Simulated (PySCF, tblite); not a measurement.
# C7H10GeO: geometry, infrared bands and NMR shifts

Aim: predict the infrared bands and NMR shifts of C7H10GeO (`C#[C][Ge@H]1[CH2]C=C(OC)[CH2]1`).

Computed with tblite 0.8.0 and PySCF 2.14.0, with density-fitted response routines of our own, on a single molecule in the gas phase. Atoms count from 0, in the outputs and in this text.

## 1. The molecule as given

19 atoms, charge 0, multiplicity 1; geometry from: force field or distance geometry start.

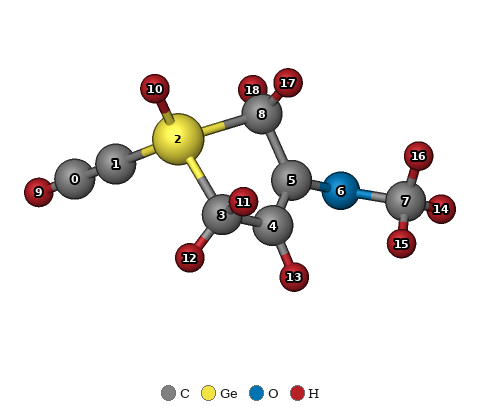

The starting geometry (carbon grey, germanium yellow, oxygen blue, hydrogen red), atoms numbered.

## 2. Geometry optimisation with GFN2-xTB

What the job is given:

```
{"job": {"kind": "relax", "xc": "GFN2-xTB", "basis": "xTB"}, "charge": 0, "multiplicity": 1}
C      3.486200    -1.981400     0.055300
C      2.804800    -0.993300    -0.133000
Ge     1.778400     0.541800    -0.399100
C      0.384200     0.307700    -1.760400
C     -0.638300    -0.314600    -0.883900
C     -0.656100    -0.130000     0.360200
O     -1.649400    -0.723600     1.205500
C     -2.964500    -0.201000     1.047600
C      0.385800     0.715400     0.991300
H      4.083800    -2.853100     0.220300
H      2.571400     1.818300    -0.583400
H      0.060500     1.267200    -2.181000
H      0.688000    -0.421800    -2.521600
H     -1.417300    -0.963600    -1.396500
H     -3.683600    -0.698500     1.722400
H     -3.202700    -0.325900    -0.022600
H     -2.893100     0.882000     1.297300
H      0.103400     1.771000     1.014300
H      0.749100     0.327700     1.959800
```

Run with:

```bash
$ OMP_NUM_THREADS=1 python probes_run.py task.json out
```

One launch serves the whole session: the jobs run in the order shown.

Standard output:

```text
step      E/eV     max force
  0    -705.57280    6.071
  1    -705.68554    4.502
  2    -705.90110    2.986
  3    -705.84230    4.634
  4    -706.01520    0.436
  5    -706.04129    0.363
  6    -706.09940    0.336
  7    -706.10782    0.289
  8    -706.12994    0.251
  9    -706.13600    0.184
 10    -706.14126    0.152
 11    -706.14417    0.142
 12    -706.14705    0.140
 13    -706.14906    0.109
 14    -706.15073    0.082
 15    -706.15221    0.085
 16    -706.15391    0.100
 17    -706.15579    0.113
 18    -706.15781    0.127
 19    -706.15994    0.135
 20    -706.16216    0.119
 21    -706.16434    0.137
 22    -706.16637    0.126
 23    -706.16841    0.117
 24    -706.17104    0.134
 25    -706.17499    0.192
 26    -706.18025    0.247
 27    -706.18539    0.213
 28    -706.18912    0.151
 29    -706.19159    0.124
 30    -706.19451    0.195
 31    -706.19928    0.283
 32    -706.20606    0.279
 33    -706.21343    0.265
 34    -706.22097    0.320
 35    -706.23095    0.362
 36    -706.24482    0.332
 37    -706.25844    0.281
 38    -706.27220    0.201
 39    -706.27355    0.336
 40    -706.28330    0.248
 41    -706.28832    0.215
 42    -706.30469    0.252
 43    -706.30813    0.158
 44    -706.31078    0.105
 45    -706.31410    0.127
 46    -706.31529    0.107
 47    -706.31768    0.100
 48    -706.31944    0.117
 49    -706.32184    0.120
 50    -706.32510    0.183
 51    -706.32938    0.240
 52    -706.33353    0.204
 53    -706.33573    0.200
 54    -706.33918    0.124
 55    -706.34214    0.141
 56    -706.34818    0.182
 57    -706.35106    0.135
 58    -706.35297    0.081
 59    -706.35457    0.083
 60    -706.35665    0.137
 61    -706.35955    0.168
 62    -706.36246    0.127
 63    -706.36475    0.159
 64    -706.36686    0.126
 65    -706.36924    0.110
 66    -706.37167    0.155
 67    -706.37570    0.186
 68    -706.37940    0.139
 69    -706.38220    0.124
 70    -706.38368    0.174
 71    -706.38543    0.092
 72    -706.38666    0.056
 73    -706.38774    0.045
 74    -706.38811    0.046
 75    -706.38855    0.034
 76    -706.38885    0.038
 77    -706.38920    0.037
 78    -706.38948    0.031
 79    -706.38967    0.025
 80    -706.38980    0.026
 81    -706.38992    0.028
 82    -706.39005    0.028
 83    -706.39018    0.027
 84    -706.39033    0.034
 85    -706.39049    0.035
 86    -706.39063    0.024
 87    -706.39073    0.021
 88    -706.39080    0.016
 89    -706.39084    0.014
 90    -706.39089    0.018
 91    -706.39094    0.018
 92    -706.39100    0.020
 93    -706.39107    0.018
 94    -706.39113    0.016
 95    -706.39117    0.013
 96    -706.39120    0.011
 97    -706.39123    0.013
 98    -706.39126    0.013
 99    -706.39131    0.014
100    -706.39135    0.016
101    -706.39140    0.015
102    -706.39146    0.021
103    -706.39153    0.023
104    -706.39158    0.018
105    -706.39161    0.019
106    -706.39163    0.037
107    -706.39165    0.011
108    -706.39168    0.019
109    -706.39172    0.021
110    -706.39174    0.012
111    -706.39176    0.011
112    -706.39177    0.010
```

Step by step: (not every step is listed) (the energy doesn't fall at every step)

| step | energy from step 0 (eV) | largest force (eV/Å) |
| --- | --- | --- |
| 0 | 0.0000 | 6.0709 |
| 1 | -0.1127 | 4.5025 |
| 2 | -0.3283 | 2.9855 |
| 3 | -0.2695 | 4.6343 |
| 4 | -0.4424 | 0.4361 |
| 5 | -0.4685 | 0.3635 |
| 6 | -0.5266 | 0.3356 |
| 7 | -0.5350 | 0.2886 |
| 8 | -0.5571 | 0.2513 |
| 17 | -0.5830 | 0.1128 |
| 26 | -0.6074 | 0.2472 |
| 35 | -0.6581 | 0.3624 |
| 44 | -0.7380 | 0.1050 |
| 53 | -0.7629 | 0.2004 |
| 62 | -0.7897 | 0.1271 |
| 71 | -0.8126 | 0.0922 |
| 80 | -0.8170 | 0.0261 |
| 89 | -0.8180 | 0.0137 |
| 98 | -0.8185 | 0.0131 |
| 107 | -0.8188 | 0.0109 |
| 108 | -0.8189 | 0.0189 |
| 109 | -0.8189 | 0.0207 |
| 110 | -0.8189 | 0.0121 |
| 111 | -0.8190 | 0.0106 |
| 112 | -0.8190 | 0.0099 |

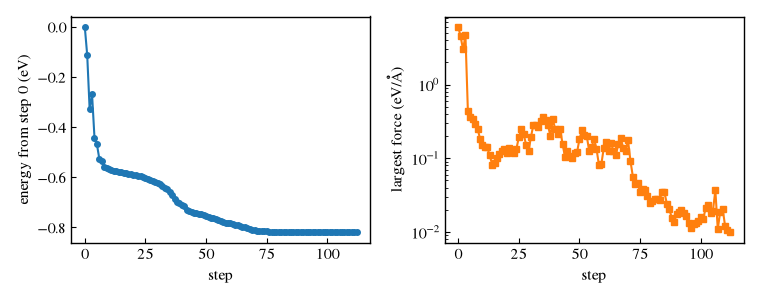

Energy and force, step by step.

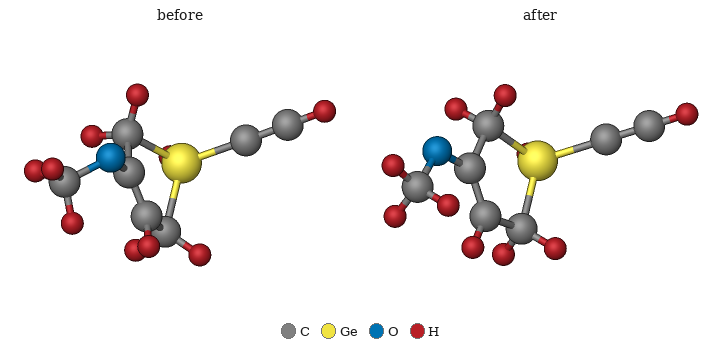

The geometry before (left) and after (right).

Distances of close pairs at the start and the end, largest changes first:

| bond | before (Å) | after (Å) | change (Å) |
| --- | --- | --- | --- |
| C4–C5 | 1.258 | 1.330 | +0.072 |
| C5–O6 | 1.433 | 1.368 | -0.065 |
| C4–H13 | 1.136 | 1.079 | -0.057 |
| C1–Ge2 | 1.866 | 1.905 | +0.039 |
| Ge2–C3 | 1.963 | 1.985 | +0.023 |
| C5–C8 | 1.483 | 1.504 | +0.021 |
| O6–C7 | 1.424 | 1.404 | -0.020 |
| C7–H16 | 1.114 | 1.095 | -0.018 |

The next job starts from the end point, and lists it.

## 3. Vibrational analysis with GFN2-xTB

What the job is given:

```
{"job": {"kind": "ir", "xc": "GFN2-xTB", "basis": "xTB"}, "charge": 0, "multiplicity": 1}
C      3.777684    -1.899610    -0.135058
C      3.033176    -0.959796    -0.233842
Ge     1.807019     0.490894    -0.378396
C      0.355729     0.172680    -1.695060
C     -0.863144     0.029330    -0.830450
C     -0.778745     0.206063     0.484807
O     -1.796093     0.113794     1.394208
C     -3.074831    -0.215796     0.916645
C      0.532872     0.549825     1.136092
H      4.437145    -2.715998    -0.047044
H      2.640494     1.738160    -0.567816
H      0.231811     1.000844    -2.396112
H      0.511997    -0.726748    -2.294154
H     -1.790446    -0.215074    -1.325957
H     -3.724066    -0.245902     1.790350
H     -3.077052    -1.195201     0.426534
H     -3.445387     0.537716     0.213343
H      0.460837     1.529154     1.609505
H      0.751196    -0.169921     1.924945
```

Standard output:

```text
mode    cm-1     km/mol
  1      18.7      0.00
  2      85.7      0.35
  3      98.4      2.96
  4     127.4      4.16
  5     201.7      0.16
  6     227.8      1.33
  7     250.7      5.68
  8     264.2      3.87
  9     274.7     10.04
 10     291.8     21.85
 11     429.1      8.12
 12     454.4      1.60
 13     504.0     38.09
 14     547.9     77.62
 15     564.6      1.01
 16     632.0     16.67
 17     656.0     16.37
 18     665.9      0.23
 19     674.0     54.60
 20     685.4     91.77
 21     733.1    168.64
 22     754.4      3.89
 23     787.9     18.52
 24     870.4     35.38
 25    1033.9     32.12
 26    1052.7      3.50
 27    1082.9      0.63
 28    1092.3      8.92
 29    1125.2      1.95
 30    1144.5     85.82
 31    1155.2     16.52
 32    1189.6     30.50
 33    1221.3    176.01
 34    1291.4     30.36
 35    1401.4      0.18
 36    1437.0      7.07
 37    1451.6      0.58
 38    1469.9      4.09
 39    1488.6      6.39
 40    1720.9     98.55
 41    1917.0    444.77
 42    2180.7     15.53
 43    2922.4     40.22
 44    2928.7     47.98
 45    2939.6     29.45
 46    2956.0     37.72
 47    2960.5     28.02
 48    2982.4     23.45
 49    3023.0     21.99
 50    3081.8     66.34
 51    3343.6      0.05
```

Which atoms move in the most intense modes:

```csv
cm⁻¹,km/mol,atoms
548,77.6,H10 67 %
685,91.8,"H9 59 %, H10 16 %, C0 10 %"
733,168.6,"H13 27 %, H10 20 %"
1144,85.8,"O6 28 %, H17 22 %, H18 18 %, C8 11 %"
1221,176.0,"C5 26 %, O6 12 %, C8 11 %"
1721,98.5,"C5 52 %, C4 42 %"
1917,444.8,H10 99 %
3082,66.3,H13 92 %
```

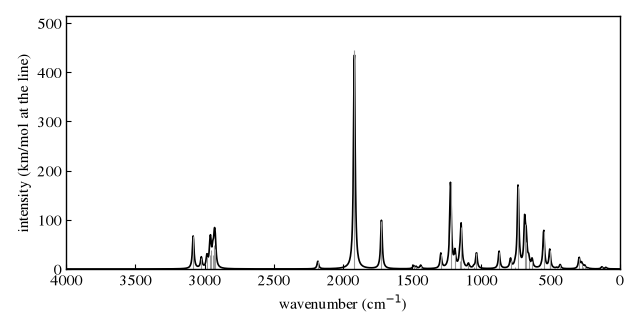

The infrared spectrum from these modes, unscaled. Lines are broadened to a width of 14 cm⁻¹ (Lorentzian).

## 4. Shielding tensors: PBE0/pcSseg-1

Same as in step 3 but for these lines:

```diff
@@ -1,2 +1,2 @@
-{"job": {"kind": "ir", "xc": "GFN2-xTB", "basis": "xTB"}, "charge": 0, "multiplicity": 1}
+{"job": {"kind": "nmr", "xc": "PBE0", "basis": "pcSseg-1"}, "charge": 0, "multiplicity": 1}
 C      3.777684    -1.899610    -0.135058
```

With the program's defaults for keys left out, this is: GIAO PBE0/pcSseg-1 NMR shielding, non-relativistic, gas phase.

Standard output:

```text
coarse grid: 73576 points
cycle   1  E = -2423.8325821062  dE =  5.782e-01  |g| = 1.066e+00  |ddm| = 4.273e+00
cycle   2  E = -2423.7701504011  dE =  6.243e-02  |g| = 1.191e+00  |ddm| = 1.583e+00
cycle   3  E = -2423.9623361339  dE = -1.922e-01  |g| = 1.443e-01  |ddm| = 9.661e-01
cycle   4  E = -2423.9649527799  dE = -2.617e-03  |g| = 7.448e-02  |ddm| = 1.409e-01
cycle   5  E = -2423.9658847145  dE = -9.319e-04  |g| = 1.400e-02  |ddm| = 6.516e-02
cycle   6  E = -2423.9659262422  dE = -4.153e-05  |g| = 5.707e-03  |ddm| = 1.850e-02
cycle   7  E = -2423.9659341582  dE = -7.916e-06  |g| = 1.276e-03  |ddm| = 5.589e-03
final grid: 156424 points
cycle   8  E = -2423.9659325649  dE =  5.149e-07  |g| = 1.998e-03  |ddm| = 3.391e-03
cycle   9  E = -2423.9659301127  dE =  2.452e-06  |g| = 3.697e-03  |ddm| = 4.344e-03
cycle  10  E = -2423.9659334951  dE = -3.382e-06  |g| = 4.712e-04  |ddm| = 2.920e-03
cycle  11  E = -2423.9659335462  dE = -5.118e-08  |g| = 7.895e-05  |ddm| = 3.740e-04
cycle  12  E = -2423.9659335478  dE = -1.536e-09  |g| = 1.904e-05  |ddm| = 8.007e-05
cycle  13  E = -2423.9659335479  dE = -8.276e-11  |g| = 4.314e-06  |ddm| = 1.884e-05
converged SCF energy = -2423.9659335479

GIAO shielding tensors (ppm)
atom      isotropic    diamagn.    paramagn.     s11        s22        s33       span
  0 C       83.771     260.250    -176.479     -0.295      0.043    251.566    251.861
  1 C       96.923     266.679    -169.756     -2.934     -0.079    293.782    296.716
  2 Ge    1435.219    2752.432   -1317.213   1366.241   1423.231   1516.186    149.945
  3 C      165.652     251.296     -85.644    150.554    160.029    186.373     35.819
  4 C       88.749     259.660    -170.911     12.580     98.578    155.088    142.508
  5 C       18.838     255.994    -237.156    -75.200     58.761     72.953    148.153
  6 O      217.059     397.923    -180.863     99.270    255.890    296.017    196.748
  7 C      130.192     244.449    -114.257    100.931    110.016    179.627     78.696
  8 C      163.454     251.428     -87.973    142.894    160.879    186.591     43.698
  9 H       29.868      33.355      -3.488     24.497     24.539     40.567     16.070
 10 H       26.804      26.708       0.096     19.735     21.687     38.990     19.255
 11 H       29.617      29.565       0.052     24.329     27.205     37.318     12.989
 12 H       29.598      30.170      -0.572     24.625     27.571     36.597     11.973
 13 H       27.121      33.923      -6.802     22.797     28.595     29.970      7.172
 14 H       27.642      27.402       0.239     23.293     25.758     33.873     10.580
 15 H       28.148      29.675      -1.527     24.815     25.740     33.889      9.074
 16 H       28.171      28.900      -0.730     24.836     25.620     34.056      9.219
 17 H       29.698      30.125      -0.427     24.459     28.074     36.561     12.101
 18 H       29.705      30.943      -1.238     24.512     28.778     35.825     11.313
```

It took 50 s on 1 thread of Intel Xeon at 2.60GHz, shared host; peak memory 1.1 GiB.

Shifts follow as δ = σ(reference) − σ, with reference shieldings (ppm) from runs at the same level and on the same kind of geometry: 1H TMS 31.72, 13C TMS 186.9, 17O H2O 336.1, 73Ge GeMe4 1331. The references are single molecules in the gas phase, so shifts against H2O, NH3, PH3, H3PO4 or CFCl3 are not on the usual liquid scales and can be off by tens of ppm. Atoms listed in one row are averaged.

| atoms | environment | σ (ppm) | δ (ppm) |
| --- | --- | --- | --- |
| C5 | alkene carbon bearing oxygen | 18.8 | 168.1 |
| C0 | terminal alkyne carbon | 83.8 | 103.2 |
| C4 | β carbon of an enol-ether or enamine type C=C | 88.7 | 98.2 |
| C1 | alkyne carbon | 96.9 | 90.0 |
| C7 | methyl carbon bonded to O | 130.2 | 56.7 |
| C8 | allylic sp3 CH2 bonded to Ge | 163.5 | 23.5 |
| C3 | allylic sp3 CH2 bonded to Ge | 165.7 | 21.3 |
| H10 | hydrogen on a germanium bonded to 3 C, in a 5-membered ring | 26.80 | 4.91 |
| H13 | hydrogen on a β carbon of an enol-ether or enamine type C=C | 27.12 | 4.60 |
| H14, H15, H16 | hydrogen on a methyl carbon bonded to O | 27.99 | 3.73 |
| H12 | hydrogen on an allylic sp3 CH2 bonded to Ge | 29.60 | 2.12 |
| H11 | hydrogen on an allylic sp3 CH2 bonded to Ge | 29.62 | 2.10 |
| H17 | hydrogen on an allylic sp3 CH2 bonded to Ge | 29.70 | 2.02 |
| H18 | hydrogen on an allylic sp3 CH2 bonded to Ge | 29.71 | 2.01 |
| H9 | hydrogen on a terminal alkyne carbon | 29.87 | 1.85 |
| Ge2 | germanium bonded to 3 C, H, in a 5-membered ring | 1435 | -104 |
| O6 | ether oxygen | 217.1 | 119.0 |

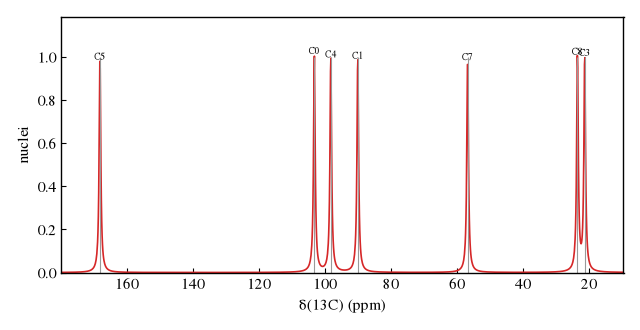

13C lines at the computed shifts, without couplings. Lines are broadened to a width of 0.59 ppm (Lorentzian).

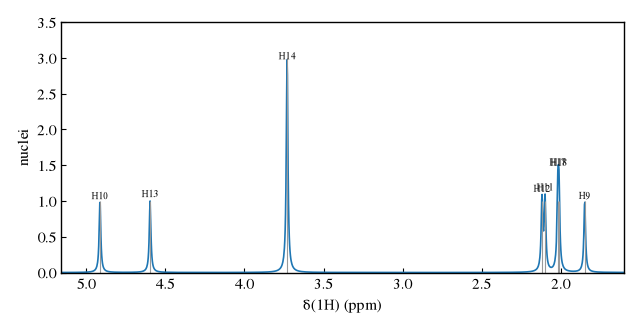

1H lines at the computed shifts, without couplings. Lines are broadened to a width of 0.01 ppm (Lorentzian).

The run also stored atomic charges by several schemes (e):

```csv
atoms,Mulliken,IAO,Hirshfeld,ESP fit
C0,-0.31,-0.20,-0.10,-0.33
C1,-0.16,-0.30,-0.16,-0.19
Ge2,0.82,0.81,0.40,0.49
C3,-0.42,-0.50,-0.15,-0.33
C4,-0.21,-0.26,-0.10,-0.31
C5,0.14,0.20,0.06,0.38
O6,-0.49,-0.33,-0.11,-0.35
C7,-0.04,-0.21,-0.04,-0.06
C8,-0.44,-0.52,-0.16,-0.38
```

IAO charges:

C0 -0.20; C1 -0.30; Ge2 0.81; C3 -0.50; C4 -0.26; C5 0.20; O6 -0.33; C7 -0.21; C8 -0.52; H9 0.20; H10 -0.09; H11 0.15; H12 0.15; H13 0.14; H14 0.16; H15 0.13; H16 0.13; H17 0.16; H18 0.17

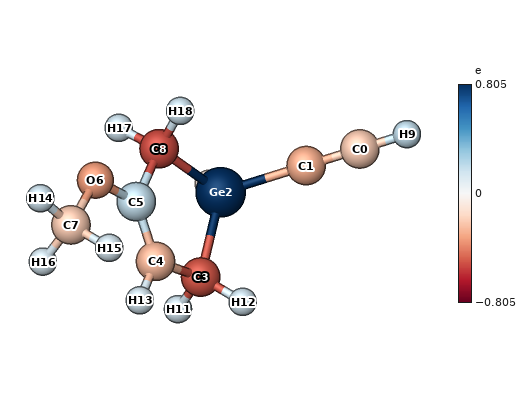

IAO charges, as colours on the atoms.

Mayer bond orders: C0–C1 2.68, C1–Ge2 0.79, Ge2–C3 0.95, C3–C4 1.00, C4–C5 1.77, C5–O6 1.02, O6–C7 0.91, C5–C8 1.02, C8–Ge2 0.94.

Ring of atoms Ge2, C3, C4, C5, C8: NICS(0) -4.2, NICS(1) -3.2, NICS(1)zz -0.5 ppm (means of both faces).

## 5. What came out

```
                                                              quantity                                               value
                             strongest single infrared mode (GFN2-xTB)                               1917 cm⁻¹, 445 km/mol
                                          zero-point energy (GFN2-xTB)                                       89.2 kcal/mol
                                13C shifts against TMS (PBE0/pcSseg-1)      168.1, 103.2, 98.2, 90.0, 56.7, 23.5, 21.3 ppm
1H shifts against TMS (PBE0/pcSseg-1, means over atoms taken as alike)  4.91, 4.60, 3.73, 2.12, 2.10, 2.02, 2.01, 1.85 ppm
                             73Ge shifts against GeMe4 (PBE0/pcSseg-1)                                            -104 ppm
                                17O shifts against H2O (PBE0/pcSseg-1)                                           119.0 ppm
```

**Reading.** The optimisation took 112 steps and gained 0.819 eV; among the close pairs (by a distance rule), C4–C5 changed most, from 1.258 to 1.330 Å. No mode is imaginary among the 51: a minimum at this level. The strongest single mode, at 1917 cm⁻¹, moves mainly H10. GFN2-xTB is a fitted tight-binding method: band positions and strengths are rough. Its intensities can rank the bands wrongly. The most deshielded carbon is C5 (alkene carbon bearing oxygen), at 168.1 ppm: an sp2 carbon further deshielded by the attached heteroatom. At PBE0/pcSseg-1: The largest span, 297 ppm, is at C1, where the paramagnetic term is -170 ppm. Spin-orbit coupling is left out, which matters for shieldings and couplings at and beside the heavy atoms.
